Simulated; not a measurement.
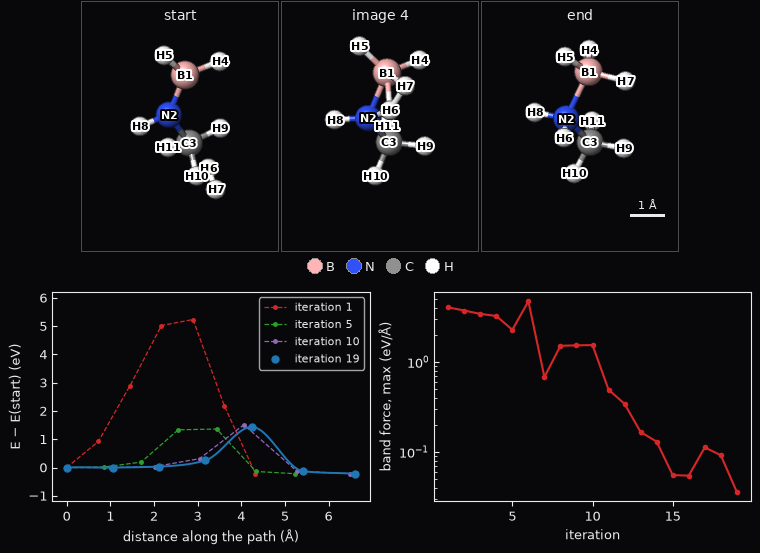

A nudged-elastic-band calculation for CH₈BN, made up of CH6BN and H2. Images are numbered from 0 (start) to 6 (end). The plot follows the band through its iterations. Style: ball-and-stick. Shown from a free direction.

Method: RKS PBE0-D4/def2-SVP.

Input file:
```yaml
crystal:
  periodic: [false, false, false]
  atoms:
    - {symbol: B, position_ang: [-1.465821, 0.448177, 0.359875]}
    - {symbol: N, position_ang: [-0.305810, -0.274418, 0.574497]}
    - {symbol: C, position_ang: [0.345611, -1.168194, -0.354526]}
    - {symbol: H, position_ang: [-2.019424, 0.354471, -0.698878]}
    - {symbol: H, position_ang: [-1.880063, 1.147324, 1.238938]}
    - {symbol: H, position_ang: [1.481795, 1.814781, -0.273318]}
    - {symbol: H, position_ang: [2.141954, 2.092852, -0.485916]}
    - {symbol: H, position_ang: [0.161331, -0.200295, 1.465290]}
    - {symbol: H, position_ang: [-0.225173, -1.192415, -1.282575]}
    - {symbol: H, position_ang: [1.362628, -0.835608, -0.584921]}
    - {symbol: H, position_ang: [0.402670, -2.186674, 0.041535]}
basis:
  gaussian: {orbitals: def2-SVP}
hamiltonian: {xc: pbe0, dispersion: d4}
neb:
  images: 5
  climbing: true
  max_iterations: 40
  initial_path: idpp
  final_atoms:
    - {symbol: B, position_ang: [-0.709519, 1.144738, 0.002686]}
    - {symbol: N, position_ang: [0.282702, -0.025412, 0.541429]}
    - {symbol: C, position_ang: [0.490217, -1.119848, -0.416040]}
    - {symbol: H, position_ang: [-1.769150, 0.594069, -0.217112]}
    - {symbol: H, position_ang: [-0.771498, 1.958600, 0.901208]}
    - {symbol: H, position_ang: [1.174044, 0.399310, 0.779430]}
    - {symbol: H, position_ang: [-0.181399, 1.579768, -1.000410]}
    - {symbol: H, position_ang: [-0.100354, -0.391958, 1.407708]}
    - {symbol: H, position_ang: [0.903238, -0.697868, -1.330607]}
    - {symbol: H, position_ang: [1.160834, -1.884830, -0.019507]}
    - {symbol: H, position_ang: [-0.479417, -1.556569, -0.648785]}
```

Launched with:
```bash
dft run in.yaml --threads 2 --pin off --events-out ev --progress --plain --max-ram 4352MiB
```

Judge this run.

The run is converged, with reservations. The band converged in 19 iterations. The largest component of the band force went from 4.1 to 0.036 eV/Å. The climbing image converged on the top of the path. The largest force component is 0.47 eV/Å at the start and 0.35 eV/Å at the end; unless such forces sit on atoms held in place, that end is no minimum, and the barrier measured from it can be far off. The first iteration put the highest image at 5.23 eV. Forward barrier 1.44 eV, backward barrier 1.65 eV, with image 4 at the top; the reaction energy is −0.22 eV.

Limits of the set-up: the start holds two separate molecules, 2.7 Å apart at their closest, whose relative position is a soft coordinate.

Cost: 3.8 min on 2 threads of Intel Xeon Platinum 8259CL @ 2.50GHz, with other jobs on the host.
